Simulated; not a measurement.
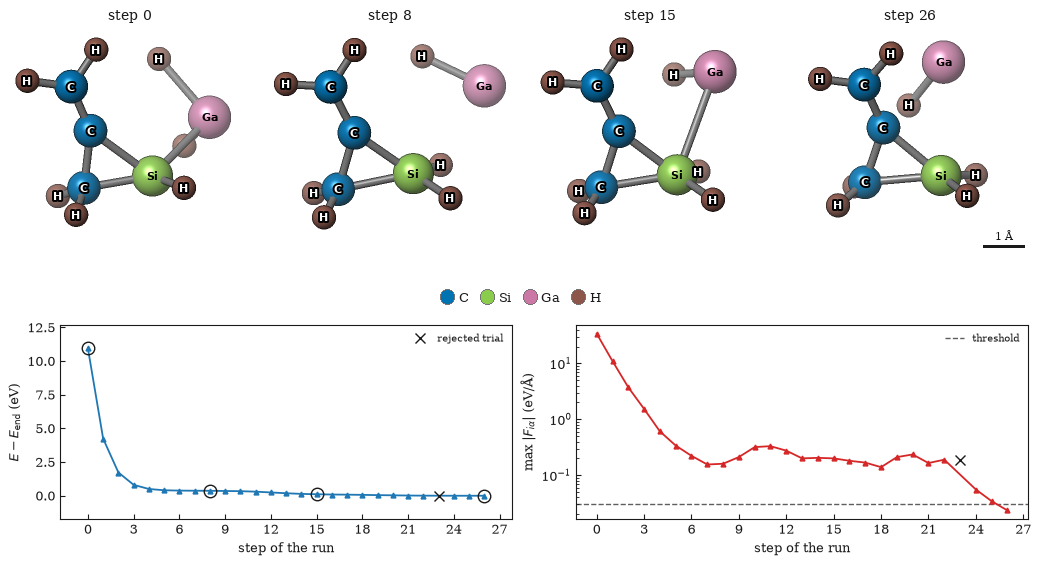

Frames of a relaxation of C3H7GaSi (coarse preliminary run), marked on the history of the run. Style: ball-and-stick. Shown from a free direction.

The start comes from a force field.

Level of theory: RKS PBE-D4/def2-SVP. (force threshold 0.03 eV/Å; at most 200 steps)

Q: Describe the path.

A: The Ga atom moves most after the best rigid fit: 1.80 Å. By element the largest moves are Ga 1.80 Å, H 1.53 Å, C 0.36 Å, Si 0.30 Å. Among the contacts that change: Ga–H 0.976 → 2.910 Å, C–Ga 4.225 → 2.988 Å, C–Ga 3.537 → 2.665 Å, Ga–Si 2.451 → 3.099 Å. New bonds form: H–Si (1.96 → 1.50 Å). Bonds break: Ga–H (0.98 → 2.91 Å). Bond angles that change, for instance: Si–C–H 110.3° → 124.3°, C–C–C 150.7° → 138.6°, C–C–Si 75.8° → 65.2°. Among other motions, torsion angles change about C–C by about 25°. The energy falls by 10.946 eV in 25 accepted moves (26 points after the start). The largest force component goes from 34 to 0.023 eV/Å. The line search rejected the trial step at point 23 of the run, counted from 0. Cost: 38 s on 4 threads of Arm Neoverse V2 (shared host). From step 0 to 8: the Ga atom moves most (1.00 Å), energy −10.577 eV. From step 8 to 15: the Ga atom moves most (1.29 Å), energy −0.257 eV. From step 15 to 26: an H atom moves most (0.92 Å), energy −0.112 eV.

| step | E − E(0), eV | largest force component, eV/Å | note |
| --- | --- | --- | --- |
| 0 | 0.0000 | 33.9436 |  |
| 1 | -6.7068 | 10.9701 |  |
| 2 | -9.2185 | 3.7216 |  |
| 3 | -10.1344 | 1.5294 |  |
| 4 | -10.4434 | 0.6073 |  |
| 5 | -10.5372 | 0.3387 |  |
| 6 | -10.5621 | 0.2218 |  |
| 7 | -10.5729 | 0.1554 |  |
| 8 | -10.5766 | 0.1602 |  |
| 9 | -10.5918 | 0.2112 |  |
| 10 | -10.6054 | 0.3181 |  |
| 11 | -10.6420 | 0.3305 |  |
| 12 | -10.6995 | 0.2748 |  |
| 13 | -10.7590 | 0.2001 |  |
| 14 | -10.8074 | 0.2042 |  |
| 15 | -10.8334 | 0.1999 |  |
| 16 | -10.8546 | 0.1810 |  |
| 17 | -10.8643 | 0.1680 |  |
| 18 | -10.8801 | 0.1392 |  |
| 19 | -10.8982 | 0.2105 |  |
| 20 | -10.9136 | 0.2349 |  |
| 21 | -10.9288 | 0.1650 |  |
| 22 | -10.9377 | 0.1895 |  |
| 23 | -10.9373 | 0.1877 | rejected |
| 24 | -10.9450 | 0.0555 |  |
| 25 | -10.9452 | 0.0343 |  |
| 26 | -10.9456 | 0.0234 |  |
